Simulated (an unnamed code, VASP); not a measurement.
# Cross-check of BHNCl (H-BN-Cl chair monolayer) between VASP and the unnamed code

One calculation is typed for both programs; each brings its own data sets and cutoff. How far apart do they land? The structure shown is the end of the unnamed-code relaxation below.

Main program and level: unnamed code; plane waves, with VASP 6.6.1 beside it; single point at r2SCAN with D4.

**1. The structure**

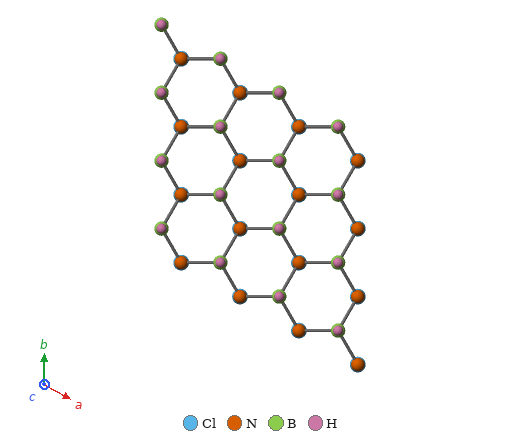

The cell as given, from above (chlorine blue, nitrogen orange, boron green, hydrogen pink). 4×4×1 cells are drawn.

The cell holds 4 atoms: 1 Cl, 1 N, 1 B and 1 H. Its edges and angles: a = 2.799 Å, b = 2.799 Å, c = 37.797 Å, α = 90.0°, β = 90.0°, γ = 120.0°. Vacuum lies along c.

**2. The unnamed code: relaxation, r2SCAN with D4**

The unnamed code runs on its default PAW (the set named soft_2) files.

This run makes the geometry at which the two programs are then compared.

File input.yaml:

```yaml
crystal:
  lattice:
    - [2.5575, 0.0, 0.0]
    - [-1.27875, 2.2148599702, 0.0]
    - [0.0, 0.0, 37.7966666655]
  atoms:
    - { symbol: Cl, position: [0.6666666667, 0.3333333333, 0.4550665844] }
    - { symbol: "N", position: [0.6666666667, 0.3333333333, 0.5008378164] }
    - { symbol: B, position: [0.3333333333, 0.6666666667, 0.5145074522] }
    - { symbol: H, position: [0.3333333333, 0.6666666667, 0.5449334156] }
  periodic: [true, true, false]
kpoints:
  mp_grid: { grid: [12, 12, 1] }
hamiltonian:
  xc: r2scan
  dispersion: d4
scf:
  occupations: { method: fermi_dirac, width: 0.05 }
  convergence: { dr2_threshold: 1.0e-09 }
relax:
  f_tol: 0.004
  max_steps: 90
  cell: {}
output:
  write_potential: true
  write_density: true
  volumetric_format: npy
```

Launch:

```console
$ dft run input.yaml --threads 4 --pin off --max-ram 6144MiB --backend cpu --events-out ev --progress --plain --runs-dir out
```

Numbers of over 12 decimals in the logs are rounded to 6 here.

The log of the run:

```text
Warning: relax.cell: scf.convergence.dr2_threshold = 1e-9 eV is looser than the 2.22877633918e-10 eV advised for a relaxation that steers and ends on the stress (1e-10 eV for each atom of the cell: 4, times the square of relax.cell.stress_2d_tol = 0.05 N/m over 13.4 Å (the atoms' height at the walk's start and 5 Å past either face), 3.732e-2 GPa, over a crystal's default 0.05). What an SCF threshold leaves in a stress goes as its square root, and in the free energy as the threshold itself, and one threshold admits the most on a small cell: [figures from the program's tests cut] Set scf.convergence.dr2_threshold to 2.22877633918e-10 eV or tighter. [rest of the remark cut]
Engine: dft, aarch64-unknown-linux-gnu
Pseudopotentials: kind: paw
Pseudopotential: Cl, paw, valence charge 7, recommended cutoff 500 eV (meta_gga), Cl.paw
Pseudopotential: N, paw, valence charge 5, recommended cutoff 500 eV (meta_gga), N.paw
Pseudopotential: B, paw, valence charge 3, recommended cutoff 500 eV (meta_gga), B.paw
Pseudopotential: H, paw, valence charge 1, recommended cutoff 500 eV (meta_gga), H.paw
Functional definition: r2SCAN
  parameter k0 = 0.174
  parameter k1 = 0.065
  parameter a1 = 4.9479
  exchange = r2scan_x(k0 = k0, k1 = k1, a1 = a1)
  correlation = r2scan_c
Crystal: 4 atoms, lattice volume = 214.099 Å³
Basis set: ecut = 500 eV, 5513 PW (Γ), exchange–correlation on 80×80×1152 points (64 copies of the dense FFT grid, shifted against one another)
Bands: 12, of which v1, the nominal top of the filled ones, is band 8 counted from 1 (7 counted from 0)
Symmetry: 6 space group operations
Space group: P3m1 (ITA 156), of the structure as read, at distance tolerance 6.0e-5 Å
k-points: 19 of 144 (time reversal used)
Non-local potential: Cl, projectors of the file, l = 0: 2, l = 1: 2, l = 2: 2
Non-local potential: N, projectors of the file, l = 0: 2, l = 1: 2, l = 2: 1
Non-local potential: B, projectors of the file, l = 0: 2, l = 1: 2, l = 2: 1
Non-local potential: H, projectors of the file, l = 0: 2, l = 1: 1
PAW form: soft (Blöchl's): semilocal exchange-correlation on the pseudo side does not see the compensation charge
PAW frozen core: Cl, regenerated for the run's functional (the file was generated under x = pbe(κ = 0.804, μ = 0.219515), c = pbe(β = 0.066725))
PAW frozen core: N, regenerated for the run's functional (the file was generated under x = pbe(κ = 0.804, μ = 0.219515), c = pbe(β = 0.066725))
PAW frozen core: B, regenerated for the run's functional (the file was generated under x = pbe(κ = 0.804, μ = 0.219515), c = pbe(β = 0.066725))
PAW one-centre angular grid: Cl, 302 points (default); XC on 160 Gauss nodes
PAW one-centre angular grid: N, 302 points (default); XC on 160 Gauss nodes
PAW one-centre angular grid: B, 302 points (default); XC on 160 Gauss nodes
PAW one-centre angular grid: H, 302 points (default); XC on 160 Gauss nodes
Initial density: superposition of atomic densities (neutral atoms: chi_scale 0, normalization atom), corrected by the library's trained network
Initial wavefunctions: pseudopotential atomic-orbital guess
Functional: x = r2scan, c = r2scan; τ floored in thin density (d = 2e-4 eV/Å³)
SCF iter   1: F=—  HF=-1639.782643 eV  |F-HF|=—  |Δ(HF+E_count)|=         —  Δρ=9.75e-3  dr2=3.68e-1  dr2_τ=3.24e-1  ethr=1.77e-3  ⟨swp⟩=13.3  Hψ=2590  notcnv=0
preconditioner: auto → LDOS  [metal: Δε(μ)=0.028 eV  Ē_g=14.052 eV  σ=0.050 eV  W_gap=0.14  n_scr=20 (ndim 8)  ℏωp=9.8 eV  f_vac=0.807  D(μ)=1.01/eV (n_scr^D=10)  β→1.0]
SCF iter   2: F=—  HF=-1639.754129 eV  |F-HF|=—  |Δ(HF+E_count)|=   2.85e-2  Δρ=3.97e-3  dr2=4.93e-2  dr2_τ=2.08e-3  ethr=1.77e-3  ⟨swp⟩=4.6  Hψ=723  notcnv=0
SCF iter   3: F=—  HF=-1639.765586 eV  |F-HF|=—  |Δ(HF+E_count)|=   1.15e-2  Δρ=2.34e-3  dr2=4.37e-2  dr2_τ=8.67e-4  ethr=3.08e-4  ⟨swp⟩=4.9  Hψ=683  notcnv=0
SCF iter   4: F=—  HF=-1639.758212 eV  |F-HF|=—  |Δ(HF+E_count)|=   7.37e-3  Δρ=6.50e-4  dr2=5.18e-3  dr2_τ=4.91e-5  ethr=2.73e-4  ⟨swp⟩=5.4  Hψ=523  notcnv=0  defer=1
SCF iter   5: F=—  HF=-1639.757990 eV  |F-HF|=—  |Δ(HF+E_count)|=   2.21e-4  Δρ=4.07e-4  dr2=1.70e-3  dr2_τ=4.72e-5  ethr=3.24e-5  ⟨swp⟩=5.2  Hψ=656  notcnv=0
SCF iter   6: F=—  HF=-1639.758105 eV  |F-HF|=—  |Δ(HF+E_count)|=   1.14e-4  Δρ=2.74e-4  dr2=3.74e-4  dr2_τ=8.54e-6  ethr=1.06e-5  ⟨swp⟩=4.3  Hψ=533  notcnv=0
[...]
SCF iter   4: F=—  HF=-1640.627669 eV  |F-HF|=—  |Δ(HF+E_count)|=   4.35e-5  Δρ=5.35e-6  dr2=5.01e-8  dr2_τ=3.47e-9  ethr=8.03e-9  ⟨swp⟩=2.6  Hψ=362  notcnv=0
SCF iter   5: F=—  HF=-1640.627669 eV  |F-HF|=—  |Δ(HF+E_count)|=   1.81e-8  Δρ=1.44e-6  dr2=4.73e-9  dr2_τ=5.77e-10  ethr=3.13e-10  ⟨swp⟩=2.7  Hψ=435  notcnv=0
SCF iter   6: F=-1640.627669 eV  HF=-1640.627669 eV  |F-HF|=4.89e-10  |Δ(HF+E_count)|=  6.93e-10  Δρ=7.16e-7  dr2=5.62e-10  dr2_τ=5.59e-11  ethr=6.25e-12  ⟨swp⟩=10.9  Hψ=1669  notcnv=0
SCF 10 converged in 6 iterations: F = -1640.627669 eV  dr2 = 5.62e-10
relax step  10: F+E_penalty+E_count = -1640.62766892 eV  Δ(F+E_penalty+E_count) = -1.962e-5 eV  max|allowed force component| = 1.436e-4 eV/Å  Δτ_max = 0.0001 Å  P = +0.007 N/m  Ω = 256.427 Å³  energy of the carried Pulay correction = -8.503e-6 eV  fix = [c, alpha, beta]  reactions: c +0.000 N/m  (6 SCF iters, accepted)
iter 1 solved again at ethr=8.22e-7 eV; its pass at ethr=3.10e-3 eV (dr2=1.31e-4 eV) is discarded
SCF iter   1: F=—  HF=-1640.627613 eV  |F-HF|=—  |Δ(HF+E_count)|=         —  Δρ=4.06e-6  dr2=4.49e-9  dr2_τ=1.02e-9  ethr=8.22e-7  ⟨swp⟩=4.5  Hψ=3119  notcnv=0
eigensolver tolerance schedule: the retry pair's looser diagonalisation over-reported the residual by 29264.86 of it (diagonalisation noise at an unbounded share of the residual, at the tolerance the schedule requests for it); recorded, not acted on — ethr = c·dr2/N_el stays at c = 1.0e-1
preconditioner: auto → Resta (q_TF=auto, 1.718 Å⁻¹)  ε∞=1.4  [insulator: Δε(μ)=0.847 eV  Ē_g=13.913 eV  σ=0.050 eV  W_gap=1.00  n_scr=20 (ndim 8)  ℏωp=9.2 eV  f_vac=0.822  D(μ)=0.00/eV (n_scr^D=0)  ε∞_Penn≈1.4  vacuum switching on, ρ_ref=1.4e-2 e/Å³]
SCF iter   2: F=—  HF=-1640.627671 eV  |F-HF|=—  |Δ(HF+E_count)|=   5.79e-5  Δρ=2.08e-6  dr2=4.49e-9  dr2_τ=2.13e-9  ethr=2.81e-11  ⟨swp⟩=6.1  Hψ=931  notcnv=0
iter 3 met the thresholds in force, and the SCF goes on: an eigenvalue changes by 7.68 meV, over its tolerance of 1.08 meV (output.eigenvalues, Limitations)
SCF iter   3: F=-1640.627677 eV  HF=-1640.627672 eV  |F-HF|=4.70e-6  |Δ(HF+E_count)|=   1.72e-6  Δρ=1.55e-6  dr2=6.05e-10  dr2_τ=7.03e-10  ethr=6.25e-12  ⟨swp⟩=14.4  Hψ=2213  notcnv=0
iter 4 met the thresholds in force, and the SCF goes on: an eigenvalue changes by 5.77 meV, over its tolerance of 1.06 meV (output.eigenvalues, Limitations)
SCF iter   4: F=-1640.627677 eV  HF=-1640.627674 eV  |F-HF|=2.57e-6  |Δ(HF+E_count)|=   2.14e-6  Δρ=9.72e-7  dr2=2.20e-10  dr2_τ=2.43e-10  ethr=3.78e-12  ⟨swp⟩=10.8  Hψ=1930  notcnv=0
Mixer restart at iter 4: flushing history
SCF iter   5: F=-1640.627677 eV  HF=-1640.627677 eV  |F-HF|=2.11e-9  |Δ(HF+E_count)|=   2.58e-6  Δρ=3.93e-7  dr2=2.38e-9  dr2_τ=2.94e-11  ethr=1.38e-12  ⟨swp⟩=3.7  Hψ=519  notcnv=0  κ⁻¹=1.0e0(r=1)
SCF iter   6: F=-1640.627677 eV  HF=-1640.627677 eV  |F-HF|=1.85e-10  |Δ(HF+E_count)|=  2.69e-10  Δρ=1.50e-7  dr2=3.05e-10  dr2_τ=3.72e-12  ethr=1.38e-12  ⟨swp⟩=11.1  Hψ=1840  notcnv=0
SCF 11 converged in 6 iterations: F = -1640.627677 eV  dr2 = 3.05e-10
relax step  11: F+E_penalty+E_count = -1640.62767708 eV  Δ(F+E_penalty+E_count) = -8.161e-6 eV  max|allowed force component| = 1.442e-4 eV/Å  Δτ_max = 0.0000 Å  P = +0.007 N/m  Ω = 256.427 Å³  fix = [c, alpha, beta]  reactions: c +0.000 N/m  stress off target by 6.73e-3 N/m on what of the cell is left free  SCF on the basis re-selected at this cell (its energy is not comparable with the rows above)  (6 SCF iters)
basis re-selected at this cell: Δ(F+E_penalty+E_count) = -8.161e-6 eV, ΔP = -0.000 N/m vs the last step (what re-selecting the basis moved, of the pressure what is left beyond the Pulay correction that the steps carried, after the strain that the cell walked since its last selection, with what the two solves' SCF thresholds leave and, on support functions, any second-order correction that the steps lacked; it is no m [...]
WARN: The output density's exchange-correlation potential varies sharply where the density is thin. Do not read a vacuum level from v_tot or v_xc, or from such a field of the output density. On a cell that repeats whose density bears no net charge and no dipole along the vacuum's axis use v_es (v_loc + v_h of the components); under efield.dipole_correction with no amplitude use v_es + v_field, which holds any externa [...]
SCF converged after 6 iterations
an eigenvalue changed by more than its tolerance at an iteration that met the thresholds in force, so the SCF went on 2 times, its first undamped step at iteration 4: the last check found none over its tolerance
Free energy (F): -1640.627677 eV
Harris-Foulkes:  -1640.627677 eV  (|F-HF|=1.85e-10)
Internal energy: -1640.627671 eV  (E = F + TS)
E sigma→0 (E₀):  -1640.627674 eV
Entropy (-TS):   -0.000006 eV (-0.001 meV/atom)
Fermi energy:    -3.436480 eV
--- Per-component energies (eV) ---
  E_band       = -208.319674
  E_kinetic    = 353.520994
  E_local      = -27904.616881  (includes V_loc(G=0)·N_el)
  E_nonlocal   = 85.990578
  E_hartree    = 13765.740668
  E_xc         = -203.136800
  E_vxc        = -271.899781  (∫ρ·V_xc dr)
  E_paw        = -875.071770  (= ΣΔE_a)
  E_vpaw       = -17.330220  (= ΣTr[D̂ρ^β])
  E_aug_tail   = -0.000441  (compensation charges beyond the density's cutoff)
  E_vtau       = 14.534883  (kinetic-family band-sum trace: ∫τ·v_τ [+ j·A + Jᵃ·Aᵃ] dr)
  E_ewald      = 13137.315164
  E_disp       = -0.184770  (pairwise vdW)
  E_core_change = -0.184413  (= ΣΔE_core)
  E_smearing   = -0.000006  (= −TS)
  E_closure    = -0.000000  (closes the sum)
  Σ components = -1640.627677   (vs F -1640.627677, Δ=0.00e0)
--- Forces (eV/Å), atoms counted from 1 ---
  atom   1  Cl     0.00000000    -0.00000000     0.00005174
  atom   2  N      0.00000000    -0.00000000    -0.00003466
  atom   3  B     -0.00000000    -0.00000000     0.00011450
  atom   4  H      0.00000000     0.00000000    -0.00014841
  max |Σ_I F_I| component: 1.68e-5 eV/Å
--- 2D stress c σ (N/m, compression-positive) ---
        0.006729      -0.000000      -0.000000
       -0.000000       0.006729      -0.000000
       -0.000000      -0.000000       0.000000
  P = ½ c Tr σ = 0.0067 N/m
--- Band table (eV; the first three rows and the last of 19) ---
  k-point 0: bands = [... 4 lower, -8.7363, -8.7363, -3.8703, -3.8703, -3.0237, -0.2259, -0.1726, 0.1575]
  k-point 1: bands = [... 4 lower, -9.1255, -8.8963, -4.4674, -4.0059, -2.9029, -0.0492, 0.2664, 0.3329]
  k-point 2: bands = [... 4 lower, -9.2988, -9.1307, -5.7784, -4.3525, -2.7047, 0.4746, 0.7226, 0.8596]
  k-point 18: bands = [... 4 lower, -11.1635, -9.9469, -9.0735, -7.8853, -1.7815, 2.0210, 4.2765, 5.2289]
  the weakly bound empty levels are not read free of the cell's end (no_gap_told)
--- Relaxed structure (9 steps of the walk, 8 accepted, 2 SCFs on fresh bases) ---
  F+E_penalty+E_count = -1640.62767708 eV   max|allowed force component| = 1.442e-4 eV/Å   (the final SCF, on the basis selected at the relaxed cell)
  cell:  # Å, volume = 256.4266 Å³
    - [2.798913, 0, 0]
    - [-1.399457, 2.423930, 0]
    - [0, 0, 37.7966666655]
  atoms:
    - { symbol: Cl, position: [0.666667, 0.333333, 0.454137] }
    - { symbol: N, position: [0.666667, 0.333333, 0.501476] }
    - { symbol: B, position: [0.333333, 0.666667, 0.514060] }
    - { symbol: H, position: [0.333333, 0.666667, 0.545673] }
```

Elapsed: 49 s, on 4 threads of Arm Neoverse V2, shared host; peak memory 1.1 GiB.

[end of part 1 of 2]

[Lines on the potential files, build, host, timing and source positions are cut from VASP's logs without a mark.]

[Logs are printed without paths, hosts, clocks, repeated set-up lines and the standing remarks that a program may print on its own settings, such as how far it seeks lower states.]

[Hosts, paths, dates, database ids (printed as entryN), source tags and the programs' standing remarks are cut or masked in the printed files.]
